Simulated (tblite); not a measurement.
# CCl4 (carbon tetrachloride) at 3 levels

Aim: a comparison of 3 runs (GFN1-xTB, IPEA1-xTB, GFN2-xTB) of CCl4 (carbon tetrachloride). 

The calculation is run with tblite 0.8.0.

14 further runs of the same task are left out: 14 set aside as unsound or not needed.

## 1. Starting point

CCl4 has 5 atoms, charge 0, and is taken as a singlet. As SMILES, `ClC(Cl)(Cl)Cl`. The Cl1–C2 distance was set to 2.644 Å, away from the relaxed value. At this shape a bond of the SMILES string is far longer than usual.

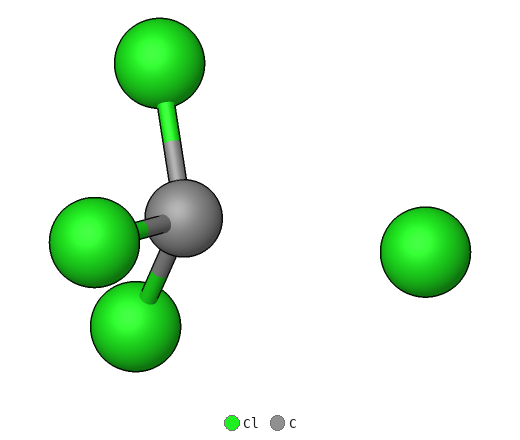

The structure, seen from a chosen angle (chlorine green, carbon grey).

## 2. Energy and gradient at GFN1-xTB (run 1)

calc.py

```python
import json
import numpy as np
from ase import Atom, Atoms
from tblite.ase import TBLite
from ase.units import kJ, mol as mol_
from ase.units import Debye

atoms = Atoms([
    Atom("Cl", (-1.001996, 0.220382, 2.436977)),
    Atom("C", (-0.000030, 0.000120, -0.000100)),
    Atom("Cl", (1.442040, -1.012680, 0.047270)),
    Atom("Cl", (-1.198720, -0.733970, -1.063930)),
    Atom("Cl", (0.424690, 1.599560, -0.607850)),
])
start = atoms.get_positions()

atoms.calc = TBLite(method="GFN1-xTB", charge=0, accuracy=0.1)
print(f"Potential energy: {atoms.get_potential_energy() / (kJ / mol_):.6f} kJ/mol")
print(f"Dipole: {np.linalg.norm(atoms.get_dipole_moment()) / Debye:.4f} D")
print("Charges:", np.round(atoms.get_charges(), 4))
print("Forces (eV/angstrom):")
for a, F in zip(atoms, atoms.get_forces()):
    print(f"{a.symbol:<2} {F[0]:11.6f} {F[1]:11.6f} {F[2]:11.6f}")
json.dump(dict(energy=atoms.get_potential_energy(), forces=atoms.get_forces().tolist(), dipole=atoms.get_dipole_moment().tolist(), charges=atoms.get_charges().tolist(),
               symbols=atoms.get_chemical_symbols(), start=start.tolist(), final=atoms.positions.tolist()), open("results.json", "w"))
```

Command:

```bash
$ python calc.py
```

The program printed:

```text
------------------------------------------------------------
  cycle        total energy    energy error   density error
------------------------------------------------------------
      1     -18.78637744868  -1.8802892E+01   3.8595137E-01
      2     -18.87281763508  -8.6440186E-02   4.0814386E-01
      3     -19.01305731708  -1.4023968E-01   1.4239850E-01
      4     -18.99640674420   1.6650573E-02   1.4857591E-01
      5     -19.00977061883  -1.3363875E-02   8.6227335E-02
      6     -19.01740192758  -7.6313088E-03   1.6807369E-03
      7     -19.01740504496  -3.1173794E-06   4.5417150E-04
      8     -19.01740524945  -2.0449557E-07   7.5803188E-05
      9     -19.01740525526  -5.8023737E-09   2.8469969E-06
     10     -19.01740525526  -8.2529539E-12   1.6135983E-07
------------------------------------------------------------

 total:                                   0.008 sec
Potential energy: -49930.190628 kJ/mol
Dipole: 4.2924 D
Charges: [-0.3186  0.2753  0.0144  0.0145  0.0144]
Forces (eV/angstrom):
Cl    0.917887   -0.201532   -2.232771
C     0.375733   -0.082930   -0.911135
Cl   -1.132986    0.651041    0.708658
Cl    0.387806    0.491126    1.348611
Cl   -0.548440   -0.857705    1.086637
```

Wall time 0.2 s (1 thread of Intel Xeon Platinum 8259CL at 2.50GHz (Skylake/Cascade Lake), shared host).

## 3. Energy and gradient at IPEA1-xTB (run 2)

job.py

```python
# IPEA1-xTB energy and gradient with ASE
import json
import numpy as np
from ase import Atoms
from tblite.ase import TBLite
from ase.units import kcal, mol as mol_
from ase.units import Debye

atoms = Atoms(
    symbols=["Cl", "C", "Cl", "Cl", "Cl"],
    positions=[
        [-1.001996, 0.220382, 2.436977],
        [-0.000030, 0.000120, -0.000100],
        [1.442040, -1.012680, 0.047270],
        [-1.198720, -0.733970, -1.063930],
        [0.424690, 1.599560, -0.607850],
    ],
)
start = atoms.get_positions()

atoms.calc = TBLite(method="IPEA1-xTB", charge=0, accuracy=0.1, spin_polarization=1.0)
print(f"E: {atoms.get_potential_energy() / (kcal / mol_):.6f} kcal/mol")
print(f"Dipole: {np.linalg.norm(atoms.get_dipole_moment()) / Debye:.4f} D")
for a, q in zip(atoms, atoms.get_charges()):
    print(f"{a.symbol}{a.index + 1} {q:+.4f}")
print("Forces (eV/angstrom):")
for a, F in zip(atoms, atoms.get_forces()):
    print(f"{a.symbol:<2} {F[0]:11.6f} {F[1]:11.6f} {F[2]:11.6f}")
json.dump(dict(energy=atoms.get_potential_energy(), forces=atoms.get_forces().tolist(), dipole=atoms.get_dipole_moment().tolist(), charges=atoms.get_charges().tolist(),
               symbols=atoms.get_chemical_symbols(), start=start.tolist(), final=atoms.positions.tolist()), open("results.json", "w"))
```

Command:

```bash
$ python job.py
```

The program printed:

```text
------------------------------------------------------------
  cycle        total energy    energy error   density error
------------------------------------------------------------
      1     -19.37750469852  -1.9399350E+01   2.5520825E-01
      2     -19.02088203101   3.5662267E-01   3.9559325E-01
      3     -19.73723617711  -7.1635415E-01   8.9844014E-02
      4     -19.72345421547   1.3781962E-02   8.8359315E-02
      5     -19.72589775215  -2.4435367E-03   7.0522198E-02
      6     -19.74129700395  -1.5399252E-02   1.2768473E-02
      7     -19.74167091392  -3.7390996E-04   7.8577787E-04
      8     -19.74167128527  -3.7134788E-07   5.6343198E-04
      9     -19.74167190944  -6.2417727E-07   3.4958297E-05
     10     -19.74167191166  -2.2195117E-09   1.3678705E-05
     11     -19.74167191208  -4.2122750E-10   7.2285986E-08
------------------------------------------------------------

 total:                                   0.014 sec
E: -12388.086155 kcal/mol
Dipole: 3.5973 D
Cl1 -0.2825
C2 +0.1940
Cl3 +0.0295
Cl4 +0.0295
Cl5 +0.0295
Forces (eV/angstrom):
Cl    1.115197   -0.244922   -2.712678
C     0.744445   -0.165011   -1.807468
Cl   -2.697515    1.779818    0.503184
Cl    1.802755    1.305392    2.396868
Cl   -0.964883   -2.675278    1.620094
```

Wall time 0.24 s (1 thread of Intel Xeon Platinum 8259CL at 2.50GHz (Skylake/Cascade Lake), shared host).

## 4. Energy and gradient at GFN2-xTB (run 3)

calc.py

```python
import json
import numpy as np
from tblite.interface import Calculator

symbols = ["Cl", "C", "Cl", "Cl", "Cl"]
numbers = np.array([17, 6, 17, 17, 17])
positions = np.array([  # bohr
    [-1.893498, 0.416462, 4.605219],
    [-0.000057, 0.000227, -0.000189],
    [2.725061, -1.913688, 0.089327],
    [-2.265253, -1.387002, -2.010536],
    [0.802548, 3.022730, -1.148670],
])

xtb = Calculator("GFN2-xTB", numbers, positions, charge=0, uhf=0)
xtb.set("verbosity", 0)
xtb.set("accuracy", 0.1)
result = xtb.singlepoint()

print(f"total energy: {result.get('energy') * 27.211386:.8f} eV")
eps = np.atleast_2d(result.get("orbital-energies")) * 27.211386
occ = np.atleast_2d(result.get("orbital-occupations"))
filled = occ.sum(axis=0) if eps.shape[0] == 1 else occ[0]
homo = np.nonzero(filled > 0.5)[0].max()
print(f"HOMO {eps[0, homo]:.4f} eV")
if homo + 1 < eps.shape[1]:
    print(f"LUMO {eps[0, homo + 1]:.4f} eV, gap {eps[0, homo + 1] - eps[0, homo]:.4f} eV")
mu = result.get("dipole") * 2.541746
print(f"Dipole moment: {np.linalg.norm(mu):.4f} D, components " + " ".join(f"{c:.4f}" for c in mu))
q = result.get("charges")
g = result.get("gradient")
print("atom     charge      dE/dx        dE/dy        dE/dz   (Eh/bohr)")
for i, s in enumerate(symbols):
    print(f"{s:<2}{i + 1:<3} {q[i]:9.4f} {g[i, 0]:12.7f} {g[i, 1]:12.7f} {g[i, 2]:12.7f}")
print(f"gradient norm {np.linalg.norm(g):.6f} Eh/bohr")
out = {k: np.asarray(result.get(k)).tolist() for k in ("energy", "gradient", "charges", "dipole", "orbital-energies", "orbital-occupations")}
out.update(symbols=symbols, positions=(positions * 0.529177210903).tolist())
json.dump(out, open("results.json", "w"))
```

Command:

```bash
$ python calc.py
```

The program printed:

```text
total energy: -550.95629718 eV
HOMO -11.5637 eV
LUMO -10.7147 eV, gap 0.8489 eV
Dipole moment: 2.0784 D, components 0.7875 -0.1727 -1.9157
atom     charge      dE/dx        dE/dy        dE/dz   (Eh/bohr)
Cl1     -0.2131   -0.0170393    0.0037420    0.0414477
C 2      0.1811   -0.0046212    0.0010264    0.0111957
Cl3      0.0107    0.0189234   -0.0108643   -0.0118904
Cl4      0.0107   -0.0064378   -0.0081984   -0.0225621
Cl5      0.0106    0.0091749    0.0142943   -0.0181909
gradient norm 0.063440 Eh/bohr
```

It took 0.18 s on 1 thread of Intel Xeon Platinum 8259CL at 2.50GHz (Skylake/Cascade Lake), shared host.

## 5. Overview of the runs

```
run      level  spin polarization  energy (Eh)  dipole moment (D)  largest force (eV/Å)  wall time
  1   GFN1-xTB                  –   -19.017405               4.29                 2.422      0.2 s
  2  IPEA1-xTB                  1   -19.741672               3.60                 3.273     0.24 s
  3   GFN2-xTB                  –   -20.247271               2.08                 2.312     0.18 s
```

## 6. What came out

| quantity | value |
| --- | --- |
| run 3: total energy | -20.24727 Eh |
| run 3: dipole moment | 2.08 D |
| run 3: HOMO energy | -11.56 eV |
| run 3: LUMO energy | -10.71 eV |
| run 3: HOMO–LUMO gap | 0.85 eV |
| run 3: largest force on an atom | 2.312 eV/Å |

In words: The dipole moment (its size) runs from 2.08 D (GFN2-xTB) to 4.29 D (GFN1-xTB). Force-field and semi-empirical energies have zeros of their own, so their totals don't compare. All runs together took 0.62 s, the longest 0.24 s.
